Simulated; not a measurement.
# linear Re chain: one bond drawn out, part 2 of 4

How fast does the current decay across a gap in a linear Re chain?

DFT PBEsol, plane waves, PAW; relaxation of a chain's period (the session's first sound run).

So far. Step 2 (Relaxation of atoms and period): The cell's length comes to 2.227 Å with no moment. That is -21 % against the start, more than a small adjustment.

### 3. The perfect wire

This step: DFT PBEsol, plane waves, PAW; channels and complex bands of a perfect chain.

At the relaxed period the Bloch states of the perfect chain are found at each energy: those that move forward count the open channels, and those that decay describe how a disturbance dies away inside the wire itself. An energy step of 0.035 eV is under the 0.039 eV that the program asks for its thermal average at 300 K.

Contents of input.yaml:

```yaml
crystal:
  lattice:
    - [7.5, 0.0, 0.0]
    - [0.0, 7.5, 0.0]
    - [0.0, 0.0, 2.2274928734]
  atoms:
    - { symbol: Re, position: [0.5, 0.5, 0.0] }
kpoints:
  mp_grid: { grid: [1, 1, 36] }
scf:
  occupations: { method: fermi_dirac, width: 0.05 }
hamiltonian:
  xc: pbesol
output:
  transmission:
    e_range: [-2, 2]
    de: 0.035
    kmesh: [1, 1]
    reduced_basis: true
    leads: [[0, 0]]
```

Launch:

```
$ dft run input.yaml --threads 4 --pin off --max-ram 8192MiB --backend cpu --events-out ev --progress --plain --runs-dir out
```

Numbers of over 12 decimals in the logs are rounded to 6 here.

What it wrote:

```text
[...]
Crystal: 1 atoms, lattice volume = 125.296 Å³
Basis set: ecut = 420 eV, 2463 PW (Γ)
Bands: 12, of which v1, the nominal top of the filled ones, is band 8 counted from 1 (7 counted from 0)
Symmetry: 16 space group operations
[...]
k-points: 19 of 36
[...]
SCF iter   1: F=—  HF=-10731.445413 eV  |F-HF|=—  |Δ(HF+E_count)|=         —  Δρ=8.24e-3  dr2=8.79e-2  ethr=1.77e-3  ⟨swp⟩=6.2  Hψ=1389  notcnv=0
[...]
SCF iter   7: F=-10731.444575 eV  HF=-10731.444575 eV  |F-HF|=1.33e-8  |Δ(HF+E_count)|=   4.26e-9  Δρ=3.85e-6  dr2=1.96e-8  ethr=6.67e-10  ⟨swp⟩=3.7  Hψ=810  notcnv=0
SCF 1 converged in 7 iterations: F = -10731.444575 eV  dr2 = 1.96e-8
[...]
transmission: 3 of 18 steps passed
transmission: 6 of 18 steps passed
[...]
transmission: 18 of 18 steps passed
SCF converged after 7 iterations
Free energy (F): -10731.444575 eV
[...]
Internal energy: -10731.425891 eV  (E = F + TS)
E sigma→0 (E₀):  -10731.435233 eV
Entropy (-TS):   -0.018684 eV (-18.684 meV/atom)
Fermi energy:    -1.674698 eV
[...]
--- Band table (eV; the first three rows and the last of 19) ---
  k-point 0: bands = [... 4 lower, -7.8773, -4.0790, -2.8825, -2.8688, 0.7061, 0.7061, 3.0689, 3.2755]
  k-point 1: bands = [... 4 lower, -7.7896, -4.0583, -2.8683, -2.8546, 0.6588, 0.6588, 3.0917, 3.2366]
  k-point 2: bands = [... 4 lower, -7.5287, -3.9962, -2.8257, -2.8123, 0.5082, 0.5082, 3.1490, 3.1490]
  k-point 18: bands = [... 4 lower, -5.7327, -5.7327, -0.5324, -0.5310, 0.3657, 4.2866, 8.3594, 8.3594]
--- Transmission ---
  basis      : 497 plane waves across, 3 finite elements along
  points     : 1, standing for a mesh of 1 x 1
  filling    : by the input's occupations and mesh, since the crystals that have channels conduct as metals do. If one of these is a semiconductor, that mesh has misplaced its level
  energies   : 115 from -2.000000 to 1.990000 eV about the Fermi level, 0.035000 eV apart; the leads are filled to 0.000000 eV, and channels, transmission and decay are at -0.005000 eV
  crystal 0  : Re1, at the sites [0, 0], period 2.2275 Å: whole cells are its period
    offset         : up to 0.0000 Å between an atom of the period and one for which it stands
    filled         : 41.2 meV under the level at which it is neutral
    channels       : 6.000000e0 a spin
    conductance    : 8.2646e14 S/m² at 300 K; may be off by some 0.0 % by where its bands' edges are placed, 0.0 % from the distance to neutral
```

The job ended after 7.4 s (4 threads of Arm Neoverse V2, shared host; peak memory 0.43 GiB; 24 s of CPU time).

Reading the cycles: dr2 is the Hartree energy of the density residual (eV), the measure of convergence; HF is the Harris–Foulkes estimate of the energy, which meets the free energy F at convergence.

Numbers from this step:

- energy at zero smearing: -10731.4352 eV
- channels at the energy nearest the Fermi level, one spin: 6
- conductance of the lead as this run defines it: 6.000 G₀
- band gap: 0 eV

Table of open channels of the lead, one spin by energy, zero at the Fermi level:

| energy (eV) | open channels of the lead, one spin |
| --- | --- |
| -2.000 | 4 |
| -1.790 | 4 |
| -1.615 | 4 |
| -1.405 | 4 |
| -1.195 | 5 |
| -0.985 | 6 |
| -0.810 | 6 |
| -0.600 | 6 |
| -0.390 | 6 |
| -0.215 | 6 |
| -0.005 | 6 |
| 0.205 | 6 |
| 0.415 | 6 |
| 0.590 | 6 |
| 0.800 | 6 |
| 1.010 | 6 |
| 1.185 | 4 |
| 1.395 | 4 |
| 1.605 | 4 |
| 1.815 | 4 |

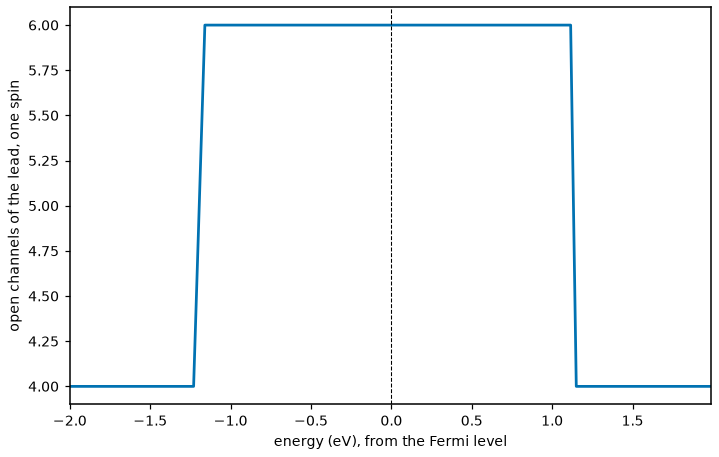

Open channels of the lead, one spin against energy.

The slowest values at each energy, most degenerate partners merged, listed up to 1.5 1/Å. The Im kz of the slowest decaying states by energy, zero at the Fermi level:

| energy (eV) | decay 1 (Å⁻¹) | decay 2 (Å⁻¹) | decay 3 (Å⁻¹) | decay 4 (Å⁻¹) |
| --- | --- | --- | --- | --- |
| -2.000 | 0.567 | 0.573 | 1.25 | 1.34 |
| -1.510 | 0.356 | 0.365 | 1.20 | 1.29 |
| -0.985 | 1.14 | 1.24 | 1.39 | - |
| -0.495 | 1.08 | 1.18 | 1.35 | - |
| -0.005 | 1.01 | 1.13 | 1.30 | 1.46 |
| 0.485 | 0.946 | 1.07 | 1.24 | 1.41 |
| 1.010 | 0.866 | 0.999 | 1.18 | 1.37 |
| 1.500 | 0.295 | 0.295 | 0.782 | 0.932 |

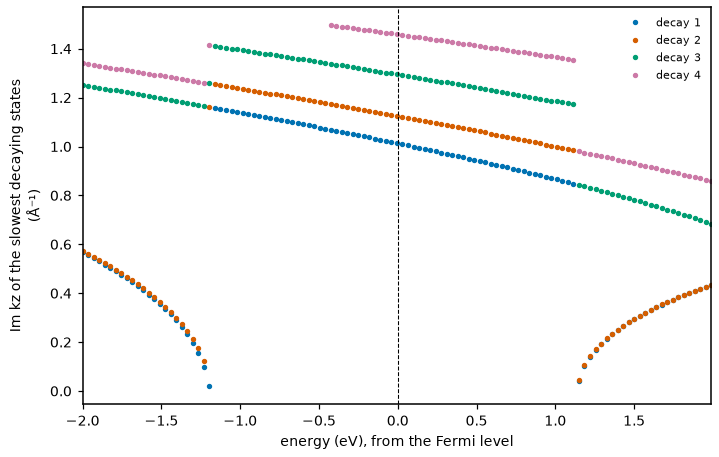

Im kz of the slowest decaying states against energy.

By hand: the program gives 8.2646 × 10^14 S/m² over the cell's cross-section of 56.25 Å² = 5.625 × 10^-19 m², so one cell conducts 4.649 × 10^-4 S. Divided by G0 = 2e²/h = 7.748 × 10^-5 S this is 6.00 G0, a resistance of 2.15 kΩ.

At the computed energy nearest the Fermi level there are 6 channels a spin, and the thermal average gives 6.00 G₀.

### 4. Transmission between the leads, stretch of the bond -0.2 Å, k-mesh 1×1×5

This step: DFT PBEsol, plane waves, PAW; transmission of a junction in a chain.

System of this step: linear Re chain. The cell holds 12 atoms: 12 Re. Its edges and angles: a = 7.500 Å, b = 7.500 Å, c = 26.530 Å, α = 90.0°, β = 90.0°, γ = 90.0°. Vacuum lies along a and b. The structure's axis is c.

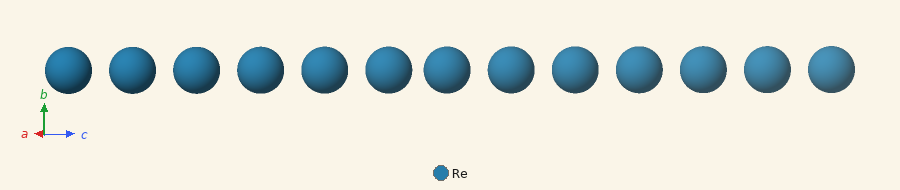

The cell of this step (rhenium blue). Some periodic images of atoms are drawn too.

The cell is now read as a scatterer between two semi-infinite leads, named by two sites one period apart. The scattering states in its self-consistent potential are matched to the leads' states at each energy. One point across is taken, as for a wire in vacuum.

Contents of input.yaml:

```yaml
crystal:
  lattice:
    - [7.5, 0.0, 0.0]
    - [0.0, 7.5, 0.0]
    - [0.0, 0.0, 26.5299144808]
  atoms:
    - { symbol: Re, position: [0.5, 0.5, 0.0] }
    - { symbol: Re, position: [0.5, 0.5, 0.083961555] }
    - { symbol: Re, position: [0.5, 0.5, 0.16792311] }
    - { symbol: Re, position: [0.5, 0.5, 0.251884665] }
    - { symbol: Re, position: [0.5, 0.5, 0.33584622] }
    - { symbol: Re, position: [0.5, 0.5, 0.419807775] }
    - { symbol: Re, position: [0.5, 0.5, 0.49623067] }
    - { symbol: Re, position: [0.5, 0.5, 0.580192225] }
    - { symbol: Re, position: [0.5, 0.5, 0.66415378] }
    - { symbol: Re, position: [0.5, 0.5, 0.748115335] }
    - { symbol: Re, position: [0.5, 0.5, 0.83207689] }
    - { symbol: Re, position: [0.5, 0.5, 0.916038445] }
kpoints:
  mp_grid: { grid: [1, 1, 5] }
scf:
  occupations: { method: fermi_dirac, width: 0.05 }
hamiltonian:
  xc: pbesol
output:
  transmission:
    e_range: [-2, 2]
    de: 0.035
    kmesh: [1, 1]
    reduced_basis: true
    leads: [[11, 0]]
  dos: { projected: true, e_range: [-4, 3] }
  write_potential: true
  write_density: true
  volumetric_format: npy
```

What it wrote:

```text
[...]
Crystal: 12 atoms, lattice volume = 1492.308 Å³
Basis set: ecut = 420 eV, 29241 PW (Γ)
Bands: 108, of which v1, the nominal top of the filled ones, is band 90 counted from 1 (89 counted from 0)
Symmetry: 16 space group operations
[...]
k-points: 3 of 5
[...]
SCF iter   1: F=—  HF=-128776.923145 eV  |F-HF|=—  |Δ(HF+E_count)|=         —  Δρ=8.12e-3  dr2=1.74e0  ethr=1.77e-3  ⟨swp⟩=7.7  Hψ=1296  notcnv=0
[...]
SCF iter  10: F=-128776.956602 eV  HF=-128776.956602 eV  |F-HF|=2.80e-8  |Δ(HF+E_count)|=   1.07e-7  Δρ=1.04e-6  dr2=1.46e-8  ethr=5.56e-11  ⟨swp⟩=4.7  Hψ=724  notcnv=0
SCF 1 converged in 10 iterations: F = -128776.956602 eV  dr2 = 1.46e-8
[...]
transmission: 33 of 198 steps passed
transmission: 66 of 198 steps passed
[...]
transmission: 198 of 198 steps passed
WARN: The output density's exchange-correlation potential varies sharply where the density is thin. Do not read a vacuum level from v_tot or v_xc, or from such a field of the output density. On a cell that repeats whose density bears no net charge and no dipole along the vacuum's axis use v_es (v_loc + v_h of the components); under efield.dipole_correction with no amplitude use v_es + v_field, which holds any externa [...]
SCF converged after 10 iterations
Free energy (F): -128776.956602 eV
[...]
Internal energy: -128776.749015 eV  (E = F + TS)
E sigma→0 (E₀):  -128776.852808 eV
Entropy (-TS):   -0.207587 eV (-17.299 meV/atom)
Fermi energy:    -1.577601 eV
[...]
--- Band table (eV) ---
  k-point 0: bands = [... 86 lower, -1.7629, -1.7546, -1.6479, -1.5810, -1.3335, -1.2645, -1.2241, -1.2241, ... 14 higher]
  k-point 1: bands = [... 86 lower, -1.9117, -1.6702, -1.6626, -1.5617, -1.5207, -1.5207, -1.2944, -1.2888, ... 14 higher]
  k-point 2: bands = [... 86 lower, -2.0126, -1.8703, -1.8703, -1.7929, -1.5494, -1.5424, -1.4162, -1.4099, ... 14 higher]
--- Transmission ---
  basis      : 497 plane waves across, 33 finite elements along
  points     : 1, standing for a mesh of 1 x 1
[...]
crystal 0  : Re1, at the sites [11, 0], period 2.2275 Å, over 26.73 Å; its Hamiltonian steps by up to 6.5 meV
[...]
filled         : 3.3 meV under the level at which it is neutral
    channels       : 6.000000e0 a spin
[...]
junction   : crystal 0 to crystal 0, -0.42 to 23.89 Å
    transmission   : 5.688993e0 a spin
    error estimate : 1.308186e-3 a spin from the reduction of the transverse basis, at the most 2.494601e-3 at 0.975000 eV
    conductance    : 7.8347e14 S/m² at 300 K (7.8347e14 on every other energy)
    error estimate : 0.0 % from the energy spacing and 0.0 % from band edges of the leads and from resonances (wavevectors taken as independent; lower de), 0.0 % from the reduction of the transverse basis, 0.1 % from the steps of its leads' Hamiltonians or their offsets (lay more layers), 0.0 % from the distance to neutral
    resistance     : 6.6417e-5 Ω µm² beyond half of each lead's own
```

It took 34 s on 4 threads; peak memory 2.4 GiB; 2.1 min of CPU time.

Numbers from this step:

| Quantity | Value |
| --- | --- |
| energy at zero smearing | -128776.8528 eV |
| transmission at the energy nearest the Fermi level, one spin | 5.689 |
| step of the lead's Hamiltonian | 6.5 meV |
| conductance of the junction | 5.688 G₀ |

The transmission, one spin by energy, zero at the Fermi level:

| energy (eV) | transmission, one spin |
| --- | --- |
| -2.0000 | 3.40 |
| -1.7550 | 3.52 |
| -1.5100 | 3.59 |
| -1.2650 | 3.65 |
| -0.9850 | 4.84 |
| -0.7400 | 5.11 |
| -0.4950 | 5.26 |
| -0.2500 | 5.52 |
| -0.0050 | 5.69 |
| 0.1350 | 5.71 |
| 0.2400 | 5.70 |
| 0.4850 | 5.62 |
| 0.7650 | 5.49 |
| 1.0100 | 5.06 |
| 1.2550 | 3.73 |
| 1.5000 | 3.69 |
| 1.7450 | 3.58 |

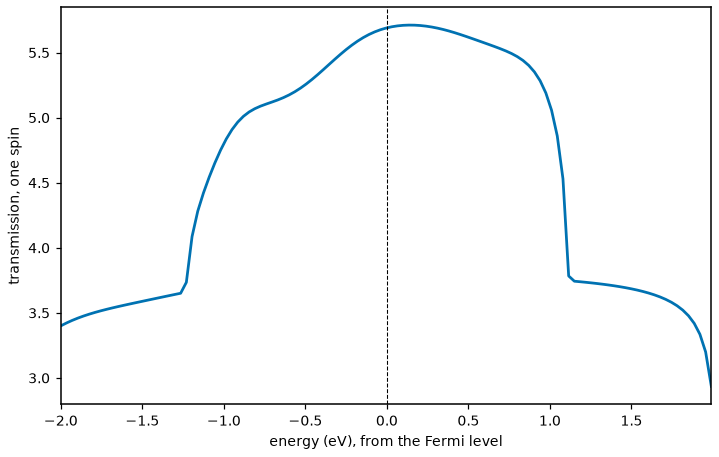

Transmission, one spin, plotted against energy.

Table of open channels of the lead, one spin by energy, zero at the Fermi level:

| energy (eV) | open channels of the lead, one spin |
| --- | --- |
| -2.000 | 4 |
| -1.510 | 4 |
| -0.985 | 6 |
| -0.495 | 6 |
| -0.005 | 6 |
| 0.485 | 6 |
| 1.010 | 6 |
| 1.500 | 4 |

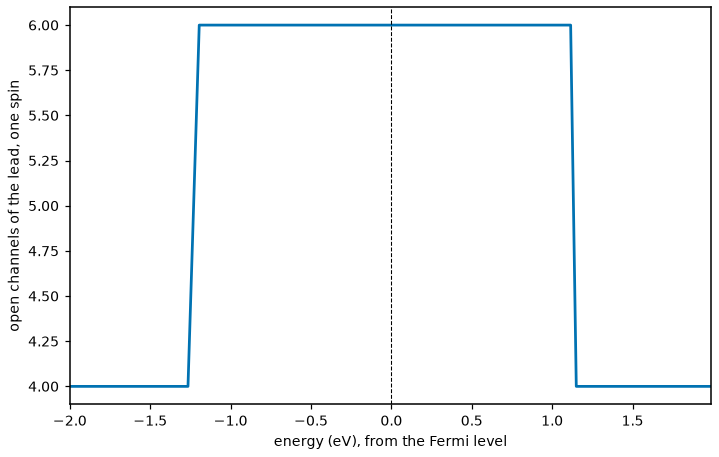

Open channels of the lead, one spin against energy.

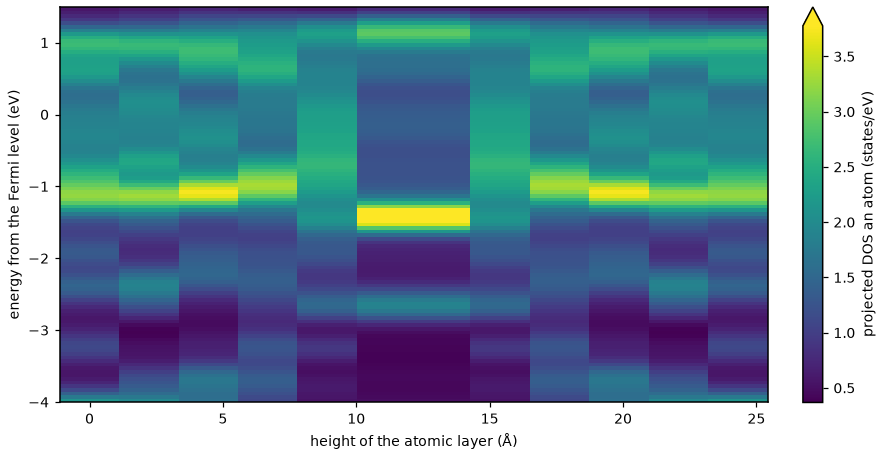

Projected DOS an atom over height of the atomic layer and energy from the Fermi level. Layers: Re Re Re Re Re Re Re Re Re Re Re Re (hydrogen named only where alone); broadened by a Gaussian of 0.15 eV, since few k-points sample the long cell.

By hand: the program gives 7.8347 × 10^14 S/m² over the cell's cross-section of 56.25 Å² = 5.625 × 10^-19 m², so one cell conducts 4.407 × 10^-4 S. Divided by G0 = 2e²/h = 7.748 × 10^-5 S this is 5.69 G0, a resistance of 2.27 kΩ.

The conductance is 5.69 G₀, with 6 channels a spin open in the lead. The lead's Hamiltonian steps by 6.5 meV, which the program lets pass, though it counts in the error estimate.

### 5. The open system, stretch of the bond 0.3 Å, k-mesh 1×1×5

The bond is now opened by 0.3 Å, the other bonds kept.

The cell differs from the one that the last finished run ended in (c 26.530 → 27.030 Å).

input.yaml, the sections that differ from step 4:

```yaml
crystal:
  lattice:
    - [7.5, 0.0, 0.0]
    - [0.0, 7.5, 0.0]
    - [0.0, 0.0, 27.0299144808]
  atoms:
    - { symbol: Re, position: [0.5, 0.5, 0.0] }
    - { symbol: Re, position: [0.5, 0.5, 0.082408432] }
    - { symbol: Re, position: [0.5, 0.5, 0.164816864] }
    - { symbol: Re, position: [0.5, 0.5, 0.247225296] }
    - { symbol: Re, position: [0.5, 0.5, 0.329633729] }
    - { symbol: Re, position: [0.5, 0.5, 0.412042161] }
    - { symbol: Re, position: [0.5, 0.5, 0.505549407] }
    - { symbol: Re, position: [0.5, 0.5, 0.587957839] }
    - { symbol: Re, position: [0.5, 0.5, 0.670366271] }
    - { symbol: Re, position: [0.5, 0.5, 0.752774704] }
    - { symbol: Re, position: [0.5, 0.5, 0.835183136] }
    - { symbol: Re, position: [0.5, 0.5, 0.917591568] }
# kpoints, scf, hamiltonian, output: as in step 4
```

What it wrote:

```text
[...]
Crystal: 12 atoms, lattice volume = 1520.433 Å³
Basis set: ecut = 420 eV, 29699 PW (Γ)
Bands: 108, of which v1, the nominal top of the filled ones, is band 90 counted from 1 (89 counted from 0)
Symmetry: 16 space group operations
[...]
k-points: 3 of 5
[...]
SCF iter   1: F=—  HF=-128776.881442 eV  |F-HF|=—  |Δ(HF+E_count)|=         —  Δρ=8.12e-3  dr2=1.61e0  ethr=1.77e-3  ⟨swp⟩=7.3  Hψ=1294  notcnv=0
[...]
SCF iter  10: F=-128776.980743 eV  HF=-128776.980743 eV  |F-HF|=6.80e-9  |Δ(HF+E_count)|=   4.88e-8  Δρ=1.41e-6  dr2=7.23e-8  ethr=5.56e-11  ⟨swp⟩=4.0  Hψ=849  notcnv=0
SCF 1 converged in 10 iterations: F = -128776.980743 eV  dr2 = 7.23e-8
[...]
transmission: 34 of 204 steps passed
transmission: 68 of 204 steps passed
[...]
transmission: 204 of 204 steps passed
[...]
SCF converged after 10 iterations
Free energy (F): -128776.980743 eV
[...]
Internal energy: -128776.781354 eV  (E = F + TS)
E sigma→0 (E₀):  -128776.881048 eV
Entropy (-TS):   -0.199390 eV (-16.616 meV/atom)
Fermi energy:    -1.666310 eV
[...]
--- Band table (eV) ---
  k-point 0: bands = [... 86 lower, -1.8989, -1.8056, -1.8044, -1.7970, -1.4783, -1.3403, -1.3403, -1.3371, ... 14 higher]
  k-point 1: bands = [... 86 lower, -1.9640, -1.7348, -1.7270, -1.6651, -1.5885, -1.5885, -1.3967, -1.3910, ... 14 higher]
  k-point 2: bands = [... 86 lower, -2.0458, -1.9004, -1.9004, -1.8702, -1.6326, -1.6257, -1.4995, -1.4930, ... 14 higher]
--- Transmission ---
  basis      : 497 plane waves across, 34 finite elements along
  points     : 1, standing for a mesh of 1 x 1
[...]
filled         : 5.0 meV over the level at which it is neutral
    channels       : 6.000000e0 a spin
[...]
junction   : crystal 0 to crystal 0, -0.42 to 24.39 Å
    transmission   : 5.195381e0 a spin
[...]
conductance    : 7.1524e14 S/m² at 300 K (7.1525e14 on every other energy)
[...]
resistance     : 1.8817e-4 Ω µm² beyond half of each lead's own
```

Wall time 34 s (4 threads); peak memory 2.4 GiB.

Numbers from this step:

```yaml
energy_at_zero_smearing: -128776.8810 eV
transmission_at_the_energy_nearest_the_fermi_level_one_spin: 5.195
step_of_the_lead_s_hamiltonian: 9 meV
conductance_of_the_junction: 5.193 G₀
```

The transmission, one spin by energy, zero at the Fermi level:

| energy (eV) | transmission, one spin |
| --- | --- |
| -2.000 | 2.75 |
| -1.790 | 2.92 |
| -1.615 | 3.01 |
| -1.405 | 3.11 |
| -1.195 | 3.44 |
| -0.985 | 4.14 |
| -0.810 | 4.42 |
| -0.600 | 4.49 |
| -0.390 | 4.64 |
| -0.215 | 4.91 |
| -0.005 | 5.20 |
| 0.135 | 5.25 |
| 0.205 | 5.23 |
| 0.415 | 5.06 |
| 0.590 | 4.88 |
| 0.800 | 4.64 |
| 1.010 | 4.09 |
| 1.185 | 3.46 |
| 1.395 | 3.42 |
| 1.605 | 3.36 |
| 1.815 | 3.23 |

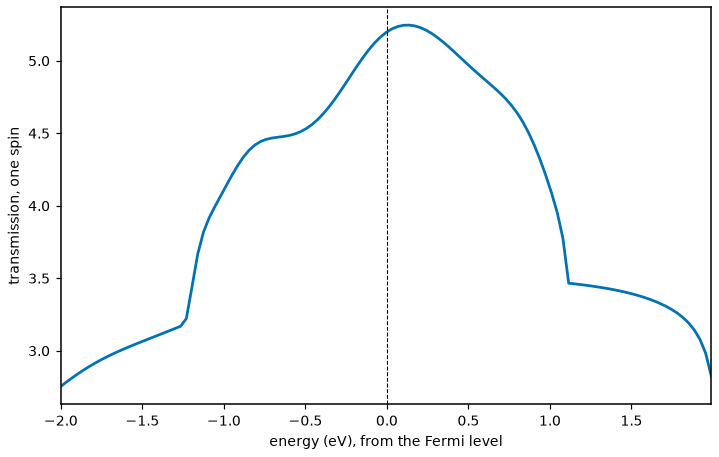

Transmission, one spin, plotted against energy.

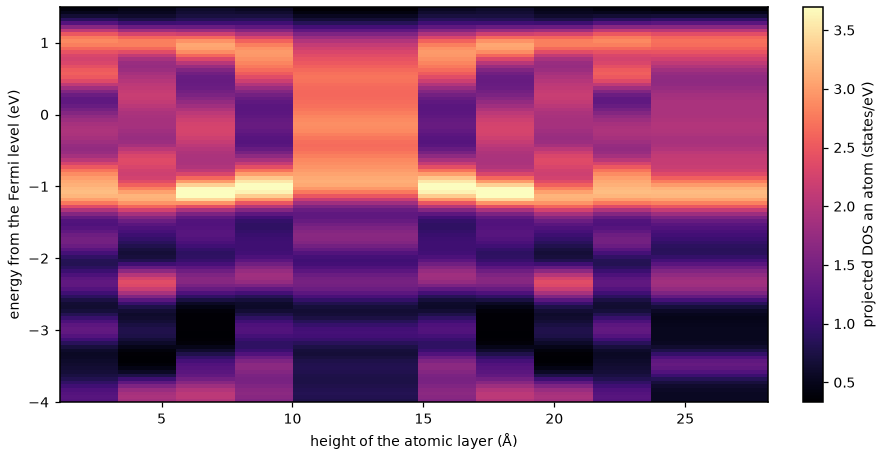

Projected DOS an atom over height of the atomic layer and energy from the Fermi level. Layers: Re Re Re Re Re Re Re Re Re Re Re Re (hydrogen named only where alone); broadened by a Gaussian of 0.15 eV, since few k-points sample the long cell.

The conductance is 5.19 G₀, with 6 channels a spin open in the lead. The conductance is 0.91 times that of the last run that gave one. The lead's Hamiltonian steps by 9.0 meV, which the program lets pass, though it counts in the error estimate.

(Continued in part 3 of 4.)

[Logs are printed without paths, hosts, clocks, repeated set-up lines and the standing remarks that a program may print on its own settings, such as how far it seeks lower states.]

[Hosts, paths, dates, database ids (printed as entryN), source tags and the programs' standing remarks are cut or masked in the printed files.]
